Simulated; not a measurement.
Single-point calculation of GeBH5 (charge +1)

- system: GeBH5, charge +1, multiplicity 2
- method: HF/3-21G, UHF

The geometry was optimised with HF/3-21G.

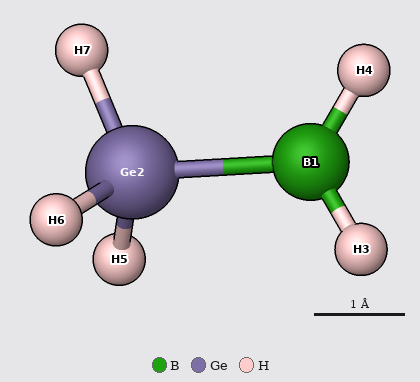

Figure 1. The input geometry (ball-and-stick view, seen at a tilt; atoms are numbered from 1 in the order of the input). Sticks mark near contacts.

### Input
```yaml
crystal:
  periodic: [false, false, false]
  atoms:
    - symbol: B
      position_ang: [0.003624, -1.231775, 0.270428]
    - symbol: Ge
      position_ang: [0.029021, 0.803043, -0.189189]
    - symbol: H
      position_ang: [-1.033433, -1.808172, 0.319446]
    - symbol: H
      position_ang: [1.002906, -1.835109, 0.485790]
    - symbol: H
      position_ang: [-0.599046, 1.033894, -1.581611]
    - symbol: H
      position_ang: [-0.800379, 1.586711, 0.852196]
    - symbol: H
      position_ang: [1.458607, 1.383407, -0.202760]
basis:
  gaussian:
    orbitals: 3-21G.json
total_charge: 1
magnetization:
  spin_polarized: true
  initial_magnetization: 1
hamiltonian:
  xc: hf
```

Hardware: 1 thread of Arm Neoverse V2, 24 GiB of memory available, shared host.

Command:
```bash
dft run in.yaml --threads 1 --pin off --max-ram 3480MiB --events-out events.jsonl --progress --plain --runs-dir runs
```

### Output
```
Functional definition: HF
  name "HF"
  exchange = exact_x
  correlation = 0
418 factors; integrals over basis functions are off by at most 6.3e-4 eV
mean field evaluation 1: about -56935.5823 eV, gradient 8.0e0 eV
mean field evaluation 2: about -56935.5765 eV, gradient 8.0e0 eV
mean field evaluation 4: about -56936.2924 eV, gradient 5.9e-1 eV
mean field evaluation 8: about -56936.3011 eV, gradient 2.9e-3 eV
mean field evaluation 16: about -56936.1626 eV, gradient 8.8e-1 eV
mean field evaluation 32: about -56936.2416 eV, gradient 7.3e-1 eV
mean field -56936.30108114 eV, -2092.3704719210 hartree, gradient 1.4e-5 eV, S^2 0.754416; 0 other end points of the search recorded, 0 dependent functions left out
reference -56936.30108114 eV, -2092.3704719210 hartree; 21, 20 occupied and 21, 22 virtual orbitals, 418 factors
Total energy: -56936.30108114 eV, -2092.3704719210 hartree
```

### Summary

| quantity | value |
| --- | --- |
| outcome | converged |
| total energy | −2092.370472 hartree |
| basis functions | 42 |
| ⟨S²⟩ | 0.754 |
| SCF solution under orbital rotations | stable |
| peak memory | 0.083 GiB |

Timing: the run behind this (7 atoms in its input) took 0.42 s on one thread of Arm Neoverse V2. The machine was shared, and the program was a development build.
